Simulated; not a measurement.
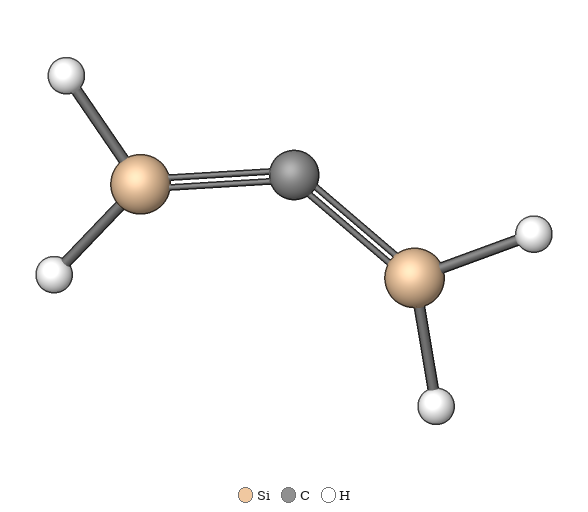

The picture shows the input geometry.

The calculation was set up as follows.

```yaml
crystal:
  periodic: [false, false, false]
  atoms:
    - {symbol: Si, position_ang: [-1.315800, 0.367370, -0.873200]}
    - {symbol: C, position_ang: [0.402030, 0.171730, -0.547810]}
    - {symbol: Si, position_ang: [1.336180, -0.359600, 0.845190]}
    - {symbol: H, position_ang: [-2.607980, 0.162020, -0.180420]}
    - {symbol: H, position_ang: [-1.713100, 0.876280, -2.194670]}
    - {symbol: H, position_ang: [1.097330, -0.816610, 2.232920]}
    - {symbol: H, position_ang: [2.801340, -0.401180, 0.718000]}
basis:
  gaussian: {orbitals: def2-SVP}
hamiltonian: {xc: lda}
md: {n_steps: 60, timestep: 0.25, temperature: 300, ensemble: nvt_langevin, seed: 627, friction: 0.05, initial_velocities: maxwell_boltzmann}
```

Command:

```sh
dft run in.yaml --threads 2 --pin off --events-out ev --progress --plain --max-ram 3481MiB
```

What the program printed (its end):

```
mean field -16773.32249083 eV, -616.4082321718 hartree, gradient 1.4e-5 eV, S^2 0.000000; 0 other end points of the search recorded, 0 dependent functions left out
the calculation of the forces begins
reference -16773.32252443 eV, -616.4082334064 hartree; 19, 19 occupied and 51, 51 virtual orbitals, 782 factors
md step    59: t =    14.75 fs  T =   316.4 K  F+E_penalty+E_count = -16773.32249083 eV  E_kin = 0.286275 eV  (29 SCF iters)
these checks for a lower state are left out or cut short: starts, cluster_reference, orbital_swaps, neighbouring_geometries, increment
782 factors; their error is unknown
mean field -16773.32502957 eV, -616.4083254686 hartree, gradient 1.3e-5 eV, S^2 0.000000; 0 other end points of the search recorded, 0 dependent functions left out
the calculation of the forces begins
reference -16773.32506314 eV, -616.4083267024 hartree; 19, 19 occupied and 51, 51 virtual orbitals, 782 factors
782 factors; their error is unknown
mean field -16773.32502957 eV, -616.4083254686 hartree, gradient 1.3e-5 eV, S^2 0.000000; 2 other end points of the search recorded, 0 dependent functions left out
the calculation of the forces begins
reference -16773.32506314 eV, -616.4083267024 hartree; 19, 19 occupied and 51, 51 virtual orbitals, 782 factors
md step    60: t =    15.00 fs  T =   318.4 K  F+E_penalty+E_count = -16773.32502957 eV  E_kin = 0.288105 eV  (38 SCF iters)
Total energy: -16773.32506314 eV, -616.4083267024 hartree
Atom 0 at    -1.293941     0.375843    -0.842404 Å, force     1.157676     0.058499    -0.489758 eV/Å
Atom 1 at     0.352358     0.142617    -0.496823 Å, force     0.574506    -0.377376     0.683569 eV/Å
Atom 2 at     1.323136    -0.354940     0.840284 Å, force    -0.845201     0.419637    -0.190412 eV/Å
Atom 3 at    -2.508676     0.291527    -0.049567 Å, force    -1.059161    -0.087767     0.617636 eV/Å
Atom 4 at    -1.572311     0.788278    -2.241169 Å, force    -0.440098     0.131967    -0.320798 eV/Å
Atom 5 at     1.001809    -0.679218     2.340125 Å, force     0.216690     0.048193    -0.592103 eV/Å
Atom 6 at     2.784757    -0.365300     0.561540 Å, force     0.395588    -0.193153     0.291866 eV/Å
Dipole moment:    -0.203305    -0.083426     0.277740 e Å
```

The run converged.

Time and hardware: the run behind this (7 atoms in its input) took 30 s (wall time) on 2 threads of Arm Neoverse V2. The host was shared with other jobs. The program was a development build.
